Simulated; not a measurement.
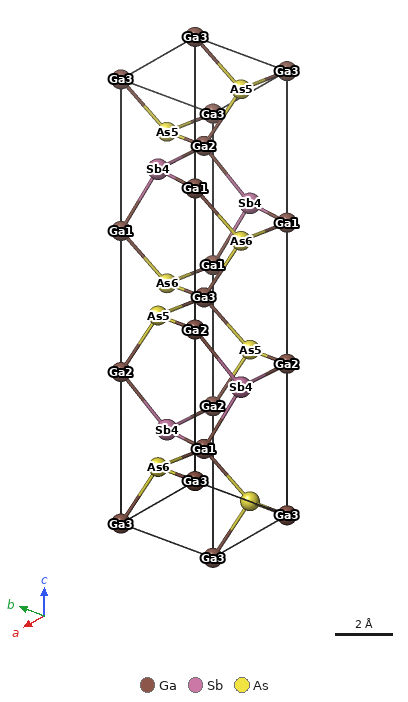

Figure 1. The input geometry (ball-and-stick view of the cell 2 times as large as that of the calculation, set on its symmetry axes, seen at an oblique angle; atoms are numbered from 1 in the order of the input). An atom can appear more than once, as a periodic image.

Ga3SbAs2: single-point calculation

The run: single-point calculation of Ga3SbAs2 (6 atoms in the cell). Method and program: DFT, PBE, plane waves, PAW, no spin polarisation.

The structure was made by a generator, so it may or may not be a known phase. Figures and captions count atoms from 1; the log counts them from 0 in places.

**Input file**
```yaml
crystal:
  lattice:
    - [-2.087842, 2.087842, 8.8556889]
    - [2.087842, -2.087842, 8.8556889]
    - [2.087842, 2.087842, -8.8556889]
  atoms:
    - { symbol: Ga, position: [0.658839, 0.658839, 0.0] }
    - { symbol: Ga, position: [0.341161, 0.341161, 0.0] }
    - { symbol: Ga, position: [0.0, 0.0, 0.0] }
    - { symbol: Sb, position: [0.75, 0.25, 0.5] }
    - { symbol: As, position: [0.420619, 0.920619, 0.5] }
    - { symbol: As, position: [0.079381, 0.579381, 0.5] }
basis:
  ecutwfc: 420
kpoints:
  mp_grid: { grid: [12, 12, 12], shift: [0.5, 0.5, 0.5] }
hamiltonian:
  xc: pbe
scf:
  occupations: { method: fermi_dirac, width: 0.025 }
output:
  forces: true
  eigenvalues: true
  stress: true
```

Launched with:
```bash
dft run input.yaml --threads 4 --pin off --max-ram 8192MiB --backend cpu --events-out ev --progress --plain --runs-dir out
```

**Output**
```
basis.fft_grid_basis auto: the FFT boxes are laid along the combinations [[1, 0, 1], [0, 1, 1], [0, 0, 1]] of the cell's own vectors, 4.176, 4.176 and 9.335 Å long. The dense box has 30×30×64 points. Along the cell's own vectors, as sized, it would have 64×64×64, 4.55 times as many. Of the 8 symmetry operations that the crystal satisfies within crystal.symmetry.tolerance (time reversal apart; of a slab, those that keep its plane) the dense box along the cell's own vectors carries 8, and the one as laid loses 6 of those. basis.fft_grid_basis: typed keeps the cell's own vectors: state it where this run's energies or levels are differenced outside the engine with another run's, or held beside a run that keeps those vectors.
Engine: dft, x86_64-unknown-linux-gnu
Pseudopotentials: kind: paw
Pseudopotential: Ga, paw, valence charge 13, recommended cutoff 420 eV (normal), Ga.paw
Pseudopotential: Sb, paw, valence charge 15, recommended cutoff 420 eV (normal), Sb.paw
Pseudopotential: As, paw, valence charge 15, recommended cutoff 420 eV (normal), As.paw
Functional definition: PBE
  parameter kappa = 0.804
  parameter beta = 0.06672455060314922
  exchange = pbe_x(kappa = kappa, mu = beta*pi^2/3)
  correlation = pbe_c(beta = beta)
Crystal: 6 atoms, lattice volume = 154.411 Å³
Basis set: ecut = 420 eV, 3001 PW (Γ), FFT grids on a1+a3, a2+a3, a3, exchange–correlation on 60×60×128 points (8 copies of the dense FFT grid, shifted against one another)
Bands: 51, of which v1, the nominal top of the filled ones, is band 42 counted from 1 (41 counted from 0)
Symmetry: 8 space group operations
Space group: I-4m2 (ITA 119), of the structure as read, at distance tolerance 5.4e-5 Å
k-points: 159 of 1728 (time reversal used)
Non-local potential: Ga, projectors of the file, l = 0: 2, l = 1: 2, l = 2: 3, l = 3: 1
Non-local potential: Sb, projectors of the file, l = 0: 2, l = 1: 2, l = 2: 2, l = 3: 2
Non-local potential: As, projectors of the file, l = 0: 2, l = 1: 2, l = 2: 3, l = 3: 1
PAW form: soft (Blöchl's): semilocal exchange-correlation on the pseudo side does not see the compensation charge
PAW one-centre angular grid: Ga, 590 points (default); XC on 64 Gauss nodes
PAW one-centre angular grid: Sb, 590 points (default); XC on 64 Gauss nodes
PAW one-centre angular grid: As, 590 points (default); XC on 64 Gauss nodes
Initial density: superposition of atomic densities (neutral atoms: chi_scale 0, normalization atom), corrected by the library's trained network
Initial wavefunctions: pseudopotential atomic-orbital guess
Functional: x = pbe(κ = 0.804, μ = 0.2195149727645171), c = pbe(β = 0.06672455060314922)
SCF iter   1: F=—  HF=-27547.412927 eV  |F-HF|=—  |Δ(HF+E_count)|=         —  Δρ=1.92e-3  dr2=1.11e-2  ethr=1.77e-3  ⟨swp⟩=6.5  Hψ=30019  notcnv=0  defer=3
preconditioner: auto → Resta (q_TF=auto, 2.465 Å⁻¹)  ε∞=3.4  [insulator: Δε(μ)=0.076 eV  Ē_g=14.168 eV  σ=0.025 eV  W_gap=0.57  n_scr=42 (ndim 8)  ℏωp=22.0 eV  f_vac=0.100  D(μ)=0.05/eV (n_scr^D=0)  ε∞_Penn≈3.4]
SCF iter   2: F=—  HF=-27547.407411 eV  |F-HF|=—  |Δ(HF+E_count)|=   5.52e-3  Δρ=1.00e-3  dr2=2.42e-3  ethr=1.32e-5  ⟨swp⟩=2.0  Hψ=14641  notcnv=0  defer=464
SCF iter   3: F=—  HF=-27547.407141 eV  |F-HF|=—  |Δ(HF+E_count)|=   2.70e-4  Δρ=4.86e-4  dr2=4.86e-4  ethr=2.88e-6  ⟨swp⟩=2.0  Hψ=11901  notcnv=0  defer=305
automatic band count: iteration 3 solves 50 bands in place of 51: the levels show a gap, and the empty bands left out lie too high to hold charge; the band table lists the bands solved (type scf.n_extra_bands for more)
SCF iter   4: F=—  HF=-27547.407051 eV  |F-HF|=—  |Δ(HF+E_count)|=   9.00e-5  Δρ=1.87e-4  dr2=9.26e-5  ethr=5.79e-7  ⟨swp⟩=2.0  Hψ=11939  notcnv=0  defer=305
SCF iter   5: F=—  HF=-27547.407102 eV  |F-HF|=—  |Δ(HF+E_count)|=   5.15e-5  Δρ=6.46e-5  dr2=1.33e-5  ethr=1.10e-7  ⟨swp⟩=2.0  Hψ=9521  notcnv=0  defer=305
SCF iter   6: F=—  HF=-27547.407117 eV  |F-HF|=—  |Δ(HF+E_count)|=   1.51e-5  Δρ=2.45e-5  dr2=8.36e-7  ethr=1.58e-8  ⟨swp⟩=2.0  Hψ=9554  notcnv=0  defer=305
SCF iter   7: F=-27547.407119 eV  HF=-27547.407119 eV  |F-HF|=1.11e-7  |Δ(HF+E_count)|=   1.56e-6  Δρ=7.58e-6  dr2=7.57e-8  ethr=1.19e-10  ⟨swp⟩=6.3  Hψ=36828  notcnv=0
SCF 1 converged in 7 iterations: F = -27547.407119 eV  dr2 = 7.57e-8
  greatest PAW one-centre occupation: 0.999 electrons in one spin orbital (limit 2), on the As atom at site 4 (counted from 0), in its partial waves of l = 2
```

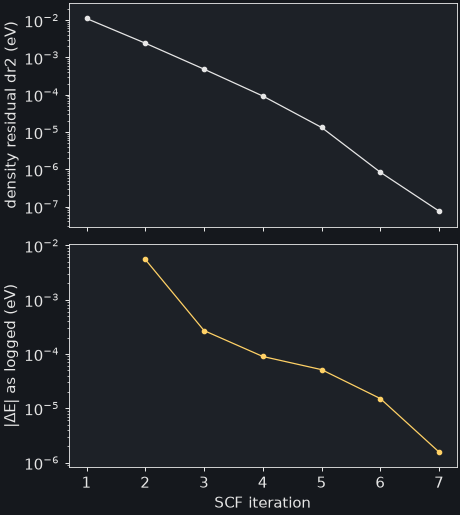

Figure 2. Convergence of the self-consistent field: density residual dr2 and size of the energy change against the SCF iteration. The residual falls at every step.

```
SCF converged after 7 iterations
Free energy (F): -27547.407119 eV
Harris-Foulkes:  -27547.407119 eV  (|F-HF|=1.11e-7)
Internal energy: -27547.406990 eV  (E = F + TS)
E sigma→0 (E₀):  -27547.407055 eV
Entropy (-TS):   -0.000129 eV (-0.021 meV/atom)
Fermi energy:    7.540518 eV
--- Per-component energies (eV) ---
  E_band       = -930.883822
  E_kinetic    = 758.189141
  E_local      = -12018.810569  (includes V_loc(G=0)·N_el)
  E_nonlocal   = 295.620072
  E_hartree    = 5863.599322
  E_xc         = -502.383014
  E_vxc        = -426.385595  (∫ρ·V_xc dr)
  E_paw        = -14213.645690  (= ΣΔE_a)
  E_vpaw       = -1266.702243  (= ΣTr[D̂ρ^β])
  E_aug_tail   = -0.000337  (compensation charges beyond the density's cutoff)
  E_ewald      = -7729.975915
  E_smearing   = -0.000129  (= −TS)
  E_closure    = -0.000000  (closes the sum)
  Σ components = -27547.407119   (vs F -27547.407119, Δ=0.00e0)
--- Forces (eV/Å), atoms counted from 1 ---
  atom   1  Ga     0.00000000     0.00000000    -0.00719857
  atom   2  Ga     0.00000000    -0.00000000     0.00719857
  atom   3  Ga     0.00000000     0.00000000    -0.00000000
  atom   4  Sb    -0.00000000     0.00000000     0.00000000
  atom   5  As    -0.00000000     0.00000000     0.00062257
  atom   6  As    -0.00000000     0.00000000    -0.00062257
  max |Σ_I F_I| component: 3.99e-17 eV/Å
--- Stress (GPa, compression-positive) ---
        0.011152       0.000000      -0.000000
        0.000000       0.011152       0.000000
       -0.000000      -0.000000       0.009188
  P = ⅓ Tr σ = 0.0105 GPa (0.105 kbar)
--- Band table (eV; the first three rows and the last of 159) ---
  k-point 0: bands = ["-27.8761", "-27.8759", "-27.8722", "-27.8722", "-27.8686", "-27.8685", "-27.8679", "-27.8676", "-27.8629", "-27.8627", "-20.9829", "-20.9829", "-20.9797", "-20.9678", "-20.9574", "-7.4916", "-7.4375", "-7.4296", "-7.4064", "-7.3971", "-7.3773", "-7.3728", "-7.3552", "-7.3527", "-7.3433", "-7.3426", "-7.3170", "-7.3132", "-7.3074", "-7.3070", "-4.6284", "-3.4945", "-2.5886", "1.8337", "2.2693", "4.8011", "4.9737", "5.3236", "5.4595", "6.1297", "7.0990", "7.1541", "8.5814", "9.2389", "9.3838", "9.9963", "10.3673", "10.6403", "11.2360", "11.2860"]
  k-point 1: bands = ["-27.8759", "-27.8757", "-27.8724", "-27.8721", "-27.8688", "-27.8685", "-27.8679", "-27.8676", "-27.8628", "-27.8626", "-20.9833", "-20.9833", "-20.9776", "-20.9670", "-20.9580", "-7.4887", "-7.4518", "-7.4273", "-7.4010", "-7.3936", "-7.3762", "-7.3719", "-7.3604", "-7.3519", "-7.3462", "-7.3437", "-7.3142", "-7.3123", "-7.3091", "-7.3088", "-4.3643", "-3.3551", "-2.3869", "1.5967", "1.9221", "4.2402", "4.5091", "4.6664", "5.3496", "5.7211", "6.4719", "6.5127", "9.4606", "10.0442", "10.1952", "10.5873", "10.6213", "11.3789", "11.9107", "12.2770"]
  k-point 2: bands = ["-27.8756", "-27.8754", "-27.8725", "-27.8721", "-27.8690", "-27.8684", "-27.8680", "-27.8678", "-27.8626", "-27.8625", "-20.9838", "-20.9838", "-20.9748", "-20.9660", "-20.9588", "-7.4878", "-7.4680", "-7.4222", "-7.4000", "-7.3914", "-7.3801", "-7.3651", "-7.3624", "-7.3492", "-7.3475", "-7.3434", "-7.3137", "-7.3131", "-7.3099", "-7.3091", "-3.9555", "-3.1679", "-2.0844", "1.3260", "1.5136", "3.3106", "3.9376", "4.0366", "5.4828", "5.7750", "5.8461", "5.9351", "9.1577", "9.9134", "10.0869", "10.3236", "12.0914", "12.1760", "12.5109", "12.7878"]
  k-point 158: bands = ["-27.8762", "-27.8759", "-27.8722", "-27.8722", "-27.8685", "-27.8685", "-27.8679", "-27.8676", "-27.8629", "-27.8627", "-20.9829", "-20.9828", "-20.9801", "-20.9679", "-20.9573", "-7.4934", "-7.4333", "-7.4298", "-7.3984", "-7.3954", "-7.3909", "-7.3723", "-7.3565", "-7.3544", "-7.3410", "-7.3399", "-7.3173", "-7.3134", "-7.3073", "-7.3066", "-4.5254", "-3.9509", "-2.1412", "0.8420", "4.1808", "4.4015", "4.7589", "4.8734", "6.1924", "6.2451", "6.7404", "6.8483", "8.8067", "9.1628", "9.3608", "9.7013", "10.1581", "10.7021", "12.0176", "12.0865"]
```

**Results in brief**

```csv
quantity,value
outcome,converged
space group (tolerance 0.01 Å),I-4m2 (119)
electrons treated,84
free energy,−27547.4071 eV
Fermi energy,7.541 eV
gap on the k-point mesh,0.07 eV
pressure,0.01 GPa
largest force (length of the vector),0.007 eV/Å
hardware,"4 threads of Intel Xeon (Sapphire Rapids), 64 GiB of memory available, shared host"
wall time,18 s (CPU time 70 s)
peak memory,1.1 GiB
```

**Notes**

Settings chosen away from the usual ones: scf.occupations.method set to fermi_dirac (from gaussian); scf.occupations.width set to 0.025 (from 0.1); kpoints.mp_grid.shift set to [0.5, 0.5, 0.5].
